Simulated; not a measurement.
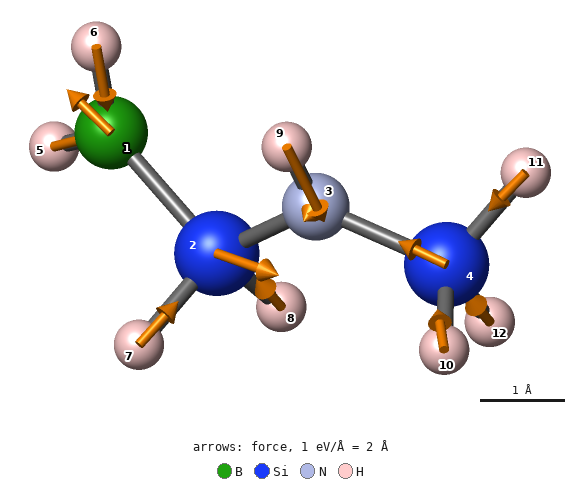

Starting geometry of BSi2NH8 with the computed forces as orange arrows. The picture is a ball-and-stick view, seen at a tilt.

The start comes from PBE-D4/def2-SVP.

All numbers below come from RKS PBE0-D4/def2-TZVP. Settings: force threshold 0.005 eV/Å; at most 150 steps.

Question: What follows when this structure is relaxed?

Answer: It isn't relaxed: the largest force vector, on H9, is 0.65 eV/Å. The final displacements have little in common with the starting forces (cosine between the two patterns 0.25). The atom that moves furthest after the best rigid fit is H12 (0.17 Å). Largest moves by element: H 0.17 Å, Si 0.05 Å, B 0.04 Å, N 0.02 Å. Among the contacts that change: N3–Si4 1.753 → 1.725 Å, Si2–N3 1.761 → 1.733 Å, Si2–H7 1.525 → 1.502 Å, B1–H5 1.218 → 1.197 Å. The energy falls by 5.47 kJ/mol in 12 accepted moves (13 points after the start). The largest force component goes from 0.58 to 0.0047 eV/Å. The line search rejected the trial step at point 11 of the run, counted from 0.

A run of the PBE0-D4/def2-TZVP relaxation behind this (12 atoms in its input) took 44 s (wall time) on 4 threads of Arm Neoverse V1. The command was `dft run in.yaml --threads 4 --pin off --events-out ev --progress --plain --max-ram 10444MiB`. The host was shared with other jobs. The program was a development build.
